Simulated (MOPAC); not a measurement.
# the pair C2H7Ga···H2Se: PM6

What is the vertical ionisation energy of the pair C2H7Ga···H2Se at PM6? 

The calculation is run with MOPAC 23.2.5.

6 further runs of the same task are left out: 1 that didn't finish, 5 set aside as unsound or not needed.

**1. The molecule**

C2H9GaSe: 13 atoms, total charge 0, spin state singlet. Geometry: optimised at PM6.

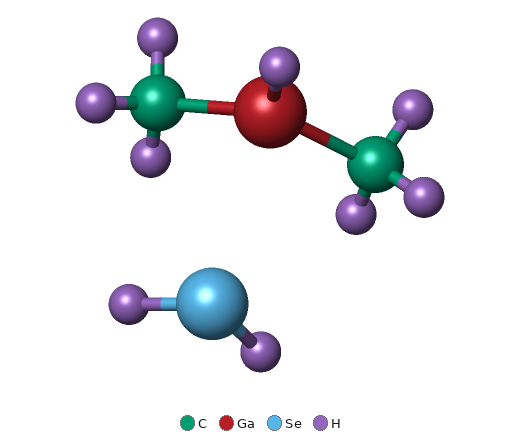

Viewed from a chosen angle; carbon teal, gallium red, selenium blue, hydrogen purple.

**2. The harmonic vibrations at PM6**

mol.mop

```
PM6 THERMO FORCE AUX(PRECISION=9) THREADS=1
C2H9GaSe

C     -1.041349 +1     1.547434 +1    -0.563165 +1
Ga    -0.288167 +1    -0.239129 +1    -0.903589 +1
C      1.647034 +1    -0.407556 +1    -0.580716 +1
Se    -1.069387 +1    -1.353365 +1     2.027438 +1
H     -0.965114 +1     2.155604 +1    -1.479409 +1
H     -0.512310 +1     2.095700 +1     0.224769 +1
H     -2.104074 +1     1.510402 +1    -0.293122 +1
H     -1.065668 +1    -1.303580 +1    -1.582377 +1
H      2.193548 +1    -0.118356 +1    -1.493525 +1
H      2.008698 +1     0.244946 +1     0.222179 +1
H      1.946934 +1    -1.435343 +1    -0.342857 +1
H      0.353221 +1    -1.436893 +1     2.367131 +1
H     -1.102897 +1     0.024042 +1     2.525395 +1
```

Launch:

```bash
$ mopac mol.mop
```

mol.out:

```text
MOPAC v23.2.5
PM6 CALCULATION RESULTS
[...]
           Empirical Formula: C2 H9 Ga Se  =    13 atoms
      MOLECULAR POINT GROUP   :   C1
[...]
 DIPOLE           X         Y         Z       TOTAL
 POINT-CHG.     0.099     0.043     1.311     1.315
 HYBRID        -0.496     1.000     0.177     1.130
 SUM           -0.397     1.043     1.488     1.860
          GRADIENT NORM =   0.06813
[...]
          ZERO POINT ENERGY      56.254 KCAL/MOL
[...]
 FREQUENCY            28.54         Se 4 -- H 12         +43.0% (999.0%)      0.4%
[...]
 FREQUENCY            60.49         C  1 -- Ga 2         +17.0% (307.3%)      1.6%
[...]
 FREQUENCY          2686.30         C  1 -- H  6         +38.7% ( 64.0%)     97.8%
[...]
 FREQUENCY          2687.59         C  3 -- H 10         +38.3% ( 63.7%)     97.7%
[...]
 FREQUENCY          2765.13         C  1 -- H  6         +21.4% ( 44.6%)     97.3%
[...]
 FREQUENCY          2768.15         C  3 -- H 10         +21.4% ( 44.6%)     97.1%
[...]
   TEMP. (K)   PARTITION FUNCTION   H.O.F.    ENTHALPY  HEAT CAPACITY ENTROPY
                                   KCAL/MOL   CAL/MOLE    CAL/K/MOL  CAL/K/MOL
 298.00  VIB.     0.8210D+04                  4447.2656    24.5505    32.8345
         ROT.     0.4713D+06                   888.2803     2.9808    28.9403
         INT.     0.3869D+10                  5335.5459    27.5313    61.7748
         TRA.     0.2370D+28                  1480.4672     4.9680    41.4973
         TOT.                       -0.551    6816.0130    32.4993   103.2721
 200.00  VIB.     0.5815D+03                  2326.5742    18.7133    24.2825
         ROT.     0.2591D+06                   596.1613     2.9808    27.7516
[...]
           FORCE CONSTANT IN CARTESIAN COORDINATES (Millidynes/A)
    ATOM   CHEMICAL       X               Y               Z
   NUMBER   SYMBOL  FORCE CONSTANT  FORCE CONSTANT  FORCE CONSTANT
      1       C        5.235971        5.840740        5.531183
      2      Ga        5.210675        5.498268        1.186615
      3       C        5.732004        5.350624        5.523822
      4      Se        3.772821        4.284834        0.253210
      5       H        0.955362        0.509866        3.637054
      6       H        1.142480        2.768960        1.316572
      7       H        1.111461        2.942959        1.155018
      8       H        1.132579        2.428166        0.230243
      9       H        0.547826        0.918662        3.635342
     10       H        1.591339        2.264437        1.372094
[...]
 * JOB ENDED NORMALLY *
[...]
```

Wall time 0.3 s (1 thread of Arm Neoverse N1, shared host).

**3. The doublet cation: a single-point energy at PM6**

job.mop

```
PM6 UHF CHARGE=1 DOUBLET DISP 1SCF AUX(PRECISION=9) THREADS=1
PM6 energy

C -1.041349 1 1.547434 1 -0.563165 1
Ga -0.288167 1 -0.239129 1 -0.903589 1
C 1.647034 1 -0.407556 1 -0.580716 1
Se -1.069387 1 -1.353365 1 2.027438 1
H -0.965114 1 2.155604 1 -1.479409 1
H -0.512310 1 2.095700 1 0.224769 1
H -2.104074 1 1.510402 1 -0.293122 1
H -1.065668 1 -1.303580 1 -1.582377 1
H 2.193548 1 -0.118356 1 -1.493525 1
H 2.008698 1 0.244946 1 0.222179 1
H 1.946934 1 -1.435343 1 -0.342857 1
H 0.353221 1 -1.436893 1 2.367131 1
H -1.102897 1 0.024042 1 2.525395 1
```

Launch:

```bash
$ mopac job.mop
```

job.out:

```text
MOPAC v23.2.5
PM6 CALCULATION RESULTS
[...]
           Empirical Formula: C2 H9 Ga Se  =    13 atoms
      MOLECULAR POINT GROUP   :   C1
[...]
     SCF FIELD WAS ACHIEVED
[...]
                              SUM =        206.38556 KCAL/MOL = FINAL HEAT OF FORMATION
          TOTAL ENERGY            =       -559.48292 EV
          ELECTRONIC ENERGY       =      -1961.22118 EV
          CORE-CORE REPULSION     =       1401.73826 EV
          COSMO AREA              =        149.42 SQUARE ANGSTROMS
          COSMO VOLUME            =        144.65 CUBIC ANGSTROMS
          IONIZATION POTENTIAL    =         14.260378 EV
          ALPHA SOMO LUMO (EV)    =        -14.278 -4.557
          BETA  SOMO LUMO (EV)    =        -14.260 -8.784
          NO. OF ALPHA ELECTRONS  =         13
          NO. OF BETA  ELECTRONS  =         12
          MOLECULAR WEIGHT        =        181.7881         POINT GROUP:  C1
[...]
                             CARTESIAN COORDINATES
   1    C       -1.041349000     1.547434000    -0.563165000
   2   Ga       -0.288167000    -0.239129000    -0.903589000
   3    C        1.647034000    -0.407556000    -0.580716000
   4   Se       -1.069387000    -1.353365000     2.027438000
   5    H       -0.965114000     2.155604000    -1.479409000
   6    H       -0.512310000     2.095700000     0.224769000
   7    H       -2.104074000     1.510402000    -0.293122000
   8    H       -1.065668000    -1.303580000    -1.582377000
   9    H        2.193548000    -0.118356000    -1.493525000
  10    H        2.008698000     0.244946000     0.222179000
  11    H        1.946934000    -1.435343000    -0.342857000
  12    H        0.353221000    -1.436893000     2.367131000
  13    H       -1.102897000     0.024042000     2.525395000
[...]
              NET ATOMIC CHARGES AND DIPOLE CONTRIBUTIONS
  ATOM NO.   TYPE          CHARGE      No. of ELECS.   s-Pop       p-Pop
    1          C          -0.542137        4.5421     1.08447     3.45767
    2         Ga          -0.103384        3.1034     1.29634     1.80705
    3          C          -0.545231        4.5452     1.08476     3.46047
    4         Se           0.757931        5.2421     1.97973     3.26234
    5          H           0.201741        0.7983     0.79826
    6          H           0.159242        0.8408     0.84076
    7          H           0.162199        0.8378     0.83780
    8          H           0.140133        0.8599     0.85987
    9          H           0.202527        0.7975     0.79747
   10          H           0.158841        0.8412     0.84116
   11          H           0.160733        0.8393     0.83927
   12          H           0.123535        0.8765     0.87646
[...]
 DIPOLE           X         Y         Z       TOTAL
 POINT-CHG.    -1.763    -2.798     7.415     8.119
 HYBRID         0.786     0.846     0.232     1.178
 SUM           -0.977    -1.952     7.647     7.953
[...]
                    (S**2)  =    0.758709
[...]
 * JOB ENDED NORMALLY *
[...]
```

Wall time 0.04 s (1 thread of Arm Neoverse N1, shared host).

**4. Summary of results**

Level: PM6.

| quantity | value |
| --- | --- |
| run 2, PM6: heat of formation | -0.6 kcal/mol |
| run 2, PM6: lowest harmonic wavenumber | 29 cm⁻¹ |
| run 2, PM6: highest harmonic wavenumber | 2768 cm⁻¹ |
| run 2, PM6: zero-point energy | 235.4 kJ/mol |
| doublet cation: total energy | -20.56062 Eh |
| doublet cation: HOMO energy (over α and β) | -14.26 eV |
| doublet cation: LUMO energy (over α and β) | -8.78 eV |
| doublet cation: heat of formation | 206.4 kcal/mol |
| doublet cation: ⟨S²⟩ | 0.759 |
| vertical ionisation energy (to the doublet cation) | 8.974 eV |

The vertical ionisation energy comes to 8.97 eV (866 kJ/mol). All 33 modes (run 2, PM6) are real, though the softest (29 cm⁻¹) is within numerical noise.
